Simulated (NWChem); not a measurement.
## Geometry relaxation of GeH2Cl (charge −1) (part 1 of 5)

GeH2Cl, charge −1, SMILES [Cl][GeH2-], computed with RPBE/STO-3G, RKS (NWChem 7.3.0).

The geometry comes from this level: GFN2-xTB.

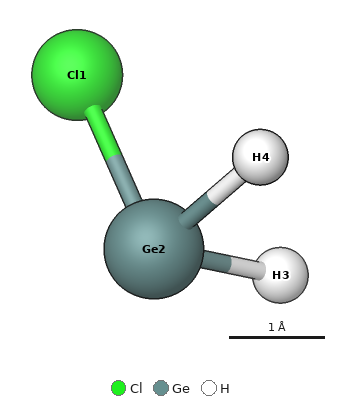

Fig. 1: The structure as given in the input (ball-and-stick view, seen at a tilt; atoms are numbered from 1 in the order of the input). Sticks mark near contacts. Bond lengths as drawn: Cl–Ge 2.32 Å and Ge–H 1.76 Å.

**Input**
```
start clgeh2
title "ClGeH2"
memory 2200 mb
charge -1

geometry noautosym
  Cl    -1.566020     0.389730     1.014420
  Ge     0.036260    -0.806600    -0.163840
  H      0.151880     0.384060    -1.448900
  H      1.377880     0.032810     0.598330
end

basis spherical bse
  * library STO-3G
end

dft
  xc rpbe cpbe96
  grid fine
  direct
  maxiter 150
  mulliken
  print low
end

driver
  loose
  maxiter 50
end

task dft optimize
```

Launched with:
```bash
nwchem clgeh2.nw > clgeh2.out
```

**The program's output**
```
Northwest Computational Chemistry Package (NWChem) 7.3.0
             --------------------------------------------------------

           Job information
           ---------------

    nwchem branch   = 7.3.0
    use scalapack   = T
    input           = clgeh2.nw
    prefix          = clgeh2.
    data base       = ./clgeh2.db
    status          = startup
    nproc           =        1

           Memory information
           ------------------

    heap     =     72089598 doubles =      550.0 Mbytes
    stack    =     72089595 doubles =      550.0 Mbytes
    global   =    144179200 doubles =     1100.0 Mbytes (distinct from heap & stack)
    total    =    288358393 doubles =     2200.0 Mbytes
    verify   = yes
    hardfail = no

           Directory information
           ---------------------

  0 permanent = .
  0 scratch   = .

                                NWChem Input Module
                                -------------------

                                      ClGeH2
                                      ------

 Scaling coordinates for geometry "geometry" by  1.889725989
 (inverse scale =  0.529177249)

          ------
          auto-z
          ------
  Looking for out-of-plane bends
  no constraints, skipping    0.0000000000000000
  no constraints, skipping    0.0000000000000000

                             Geometry "geometry" -> ""
                             -------------------------

 Output coordinates in angstroms (scale by  1.889725989 to convert to a.u.)

  No.       Tag          Charge          X              Y              Z
 ---- ---------------- ---------- -------------- -------------- --------------
    1 Cl                  17.0000    -1.09676000     0.75774804     0.79575941
    2 Ge                  32.0000     0.50552000    -0.43858196    -0.38250059
    3 H                    1.0000     0.62114000     0.75207804    -1.66756059
    4 H                    1.0000     1.84714000     0.40082804     0.37966941

      Atomic Mass
      -----------

      Cl                34.968850
      Ge                73.921900
      H                  1.007825

 Effective nuclear repulsion energy (a.u.)     149.5366582701

            Nuclear Dipole moment (a.u.)
            ----------------------------
        X                 Y               Z
 ---------------- ---------------- ----------------
     0.0000000000     0.0000000000     0.0000000000

                                Z-matrix (autoz)
                                --------

 Units are Angstrom for bonds and degrees for angles

      Type          Name      I     J     K     L     M      Value
      ----------- --------  ----- ----- ----- ----- ----- ----------
    1 Stretch                  1     2                       2.32095
    2 Stretch                  2     3                       1.75568
    3 Stretch                  2     4                       1.75655
    4 Bend                     1     2     3                93.86922
    5 Bend                     1     2     4                93.47915
    6 Bend                     3     2     4                86.74444

            XYZ format geometry
            -------------------
     4
 geometry
 Cl                   -1.09676000     0.75774804     0.79575941
 Ge                    0.50552000    -0.43858196    -0.38250059
 H                     0.62114000     0.75207804    -1.66756059
 H                     1.84714000     0.40082804     0.37966941

 ==============================================================================
                                internuclear distances
 ------------------------------------------------------------------------------
       center one      |      center two      | atomic units |  angstroms
 ------------------------------------------------------------------------------
    2 Ge               |   1 Cl               |     4.38596  |     2.32095
 ------------------------------------------------------------------------------
                         number of included internuclear distances:          1
 ==============================================================================

 Summary of "ao basis" -> "" (spherical)
 ------------------------------------------------------------------------------
       Tag                 Description            Shells   Functions and Types
 ---------------- ------------------------------  ------  ---------------------
 *                           STO-3G                   on all atoms

  pbe96 is a nonlocal functional; adding pw91lda local functional.

                           NWChem Geometry Optimization
                           ----------------------------

                                      ClGeH2

  no constraints, skipping    0.0000000000000000
 maximum gradient threshold         (gmax) =   0.004500
 rms gradient threshold             (grms) =   0.003000
 maximum cartesian step threshold   (xmax) =   0.018000
 rms cartesian step threshold       (xrms) =   0.012000
 fixed trust radius                (trust) =   0.300000
 maximum step size to saddle      (sadstp) =   0.100000
 energy precision                  (eprec) =   5.0D-06
 maximum number of steps          (nptopt) =   50
 initial hessian option           (inhess) =    0
 line search option               (linopt) =    1
 hessian update option            (modupd) =    1
 saddle point option              (modsad) =    0
 initial eigen-mode to follow     (moddir) =    0
 initial variable to follow       (vardir) =    0
 follow first negative mode     (firstneg) =    T
 apply conjugacy                    (opcg) =    F
 source of zmatrix                         =   autoz

          -------------------
          Energy Minimization
          -------------------

 Names of Z-matrix variables
    1              2              3              4              5
    6

 Variables with the same non-blank name are constrained to be equal

 Using diagonal initial Hessian
 Scaling for Hessian diagonals: bonds = 1.00  angles = 0.25  torsions = 0.10

          --------
          Step   0
          --------

                         Geometry "geometry" -> "geometry"
                         ---------------------------------

 Output coordinates in angstroms (scale by  1.889725989 to convert to a.u.)

  No.       Tag          Charge          X              Y              Z
 ---- ---------------- ---------- -------------- -------------- --------------
    1 Cl                  17.0000    -1.09676000     0.75774804     0.79575941
    2 Ge                  32.0000     0.50552000    -0.43858196    -0.38250059
    3 H                    1.0000     0.62114000     0.75207804    -1.66756059
    4 H                    1.0000     1.84714000     0.40082804     0.37966941

      Atomic Mass
      -----------

      Cl                34.968850
      Ge                73.921900
      H                  1.007825

 Effective nuclear repulsion energy (a.u.)     149.5366582701

            Nuclear Dipole moment (a.u.)
            ----------------------------
        X                 Y               Z
 ---------------- ---------------- ----------------
     0.0000000000     0.0000000000     0.0000000000

                                 NWChem DFT Module
                                 -----------------

                                      ClGeH2

                      Basis "ao basis" -> "ao basis" (spherical)
                      -----
  [basis functions not shown]

 Summary of "ao basis" -> "ao basis" (spherical)
 ------------------------------------------------------------------------------
       Tag                 Description            Shells   Functions and Types
 ---------------- ------------------------------  ------  ---------------------
 Cl                          STO-3G                  5        9   3s2p
 Ge                          STO-3G                  8       18   4s3p1d
 H                           STO-3G                  1        1   1s

  Caching 1-el integrals
   Time after variat. SCF:      0.1

     ---------------------------------------------
      Total Density - Mulliken Population Analysis
     ---------------------------------------------

    Atom       Charge   Shell Charges
 -----------   ------   -------------------------------------------------------
    1 Cl  17    17.74   2.00  2.00  5.99  1.97  5.77
    2 Ge  32    31.23   2.00  2.00  6.00  2.00  5.89  1.78  1.64  9.91
    3 H    1     1.52   1.52
    4 H    1     1.52   1.52
   Time prior to 1st pass:      0.1

           Memory utilization after 1st SCF pass:
           Heap Space remaining (MW):       36.87            36874486
          Stack Space remaining (MW):       72.09            72089268

   convergence    iter        energy       DeltaE   RMS-Dens  Diis-err    time
 ---------------- ----- ----------------- --------- --------- ---------  ------
 d= 0,ls=0.0,diis     1  -2509.0874940520 -2.66D+03  6.76D-02  3.15D-01     0.3
 d= 0,ls=0.0,diis     2  -2509.0269066512  6.06D-02  4.70D-02  5.98D-01     0.5
 d= 0,ls=0.0,diis     3  -2509.1477840612 -1.21D-01  2.14D-02  1.56D-01     0.6
 d= 0,ls=0.0,diis     4  -2509.1833345157 -3.56D-02  2.96D-03  1.47D-03     0.8
 d= 0,ls=0.0,diis     5  -2509.1837042446 -3.70D-04  5.67D-04  5.22D-05     1.0
  Resetting Diis
 d= 0,ls=0.0,diis     6  -2509.1837199771 -1.57D-05  1.40D-04  2.31D-06     1.1
 d= 0,ls=0.0,diis     7  -2509.1837208625 -8.85D-07  2.66D-05  1.68D-08     1.3
 d= 0,ls=0.0,diis     8  -2509.1837208619  6.18D-10  1.63D-05  2.29D-08     1.5
 d= 0,ls=0.0,diis     9  -2509.1837208691 -7.21D-09  4.94D-06  4.31D-09     1.7

         Total DFT energy =    -2509.183720869069
      One electron energy =    -3824.412117664285
           Coulomb energy =     1274.644353042999
    Exchange-Corr. energy =     -108.952614517885
 Nuclear repulsion energy =      149.536658270102

 Numeric. integr. density =       51.999999528018

     Total iterative time =      1.6s

     ---------------------------------------------
      Total Density - Mulliken Population Analysis
     ---------------------------------------------

    Atom       Charge   Shell Charges
 -----------   ------   -------------------------------------------------------
    1 Cl  17    17.52   2.00  2.00  5.99  1.98  5.55
    2 Ge  32    32.03   2.00  2.00  6.00  2.00  5.92  1.81  2.47  9.83
    3 H    1     1.22   1.22
    4 H    1     1.22   1.22

     -------------------------------------------
      Total Density - Lowdin Population Analysis
     -------------------------------------------

    Atom       Charge   Shell Charges
 -----------   ------   -------------------------------------------------------
    1 Cl  17    17.47   2.00  2.00  5.99  1.95  5.54
    2 Ge  32    32.08   2.00  2.00  5.99  2.00  5.88  1.77  2.61  9.83
    3 H    1     1.22   1.22
    4 H    1     1.22   1.22

                         DFT ENERGY GRADIENTS

    atom               coordinates                        gradient
                 x          y          z           x          y          z
   1 Cl     -2.072576   1.431936   1.503767   -0.006644   0.001868   0.004567
   2 Ge      0.955294  -0.828800  -0.722821   -0.044130  -0.065611   0.014744
   3 H       1.173784   1.421221  -3.151233    0.005981   0.037312  -0.042295
   4 H       3.490588   0.757455   0.717471    0.044793   0.026430   0.022983

  no constraints, skipping    0.0000000000000000

@ ---- ---------------- -------- -------- -------- -------- -------- --------
@    0   -2509.18372087  0.0D+00  0.05681  0.03300  0.00000  0.00000      2.2

                                Z-matrix (autoz)
                                --------

 Units are Angstrom for bonds and degrees for angles

      Type          Name      I     J     K     L     M      Value     Gradient
      ----------- --------  ----- ----- ----- ----- ----- ---------- ----------
    1 Stretch                  1     2                       2.32095    0.00787
    2 Stretch                  2     3                       1.75568    0.05666
    3 Stretch                  2     4                       1.75655    0.05681
    4 Bend                     1     2     3                93.86922    0.00441
    5 Bend                     1     2     4                93.47915    0.00377
    6 Bend                     3     2     4                86.74444   -0.00121

  no constraints, skipping    0.0000000000000000
  no constraints, skipping    0.0000000000000000
  no constraints, skipping    0.0000000000000000
  no constraints, skipping    0.0000000000000000
  no constraints, skipping    0.0000000000000000

                                 NWChem DFT Module
                                 -----------------

                                      ClGeH2

  Caching 1-el integrals
   Time after variat. SCF:      2.2

     ---------------------------------------------
      Total Density - Mulliken Population Analysis
     ---------------------------------------------

    Atom       Charge   Shell Charges
 -----------   ------   -------------------------------------------------------
    1 Cl  17    17.53   2.00  2.00  5.99  1.98  5.55
    2 Ge  32    32.06   2.00  2.00  6.00  2.00  5.93  1.80  2.51  9.83
    3 H    1     1.21   1.21
    4 H    1     1.21   1.21
   Time prior to 1st pass:      2.2

           Memory utilization after 1st SCF pass:
           Heap Space remaining (MW):       36.87            36874486
          Stack Space remaining (MW):       72.09            72089268
```

The NWChem run behind this (4 atoms in its input) took 16 s on one thread of Intel Xeon Platinum 8581C (Emerald Rapids). The host was shared with other jobs, which can slow a run.
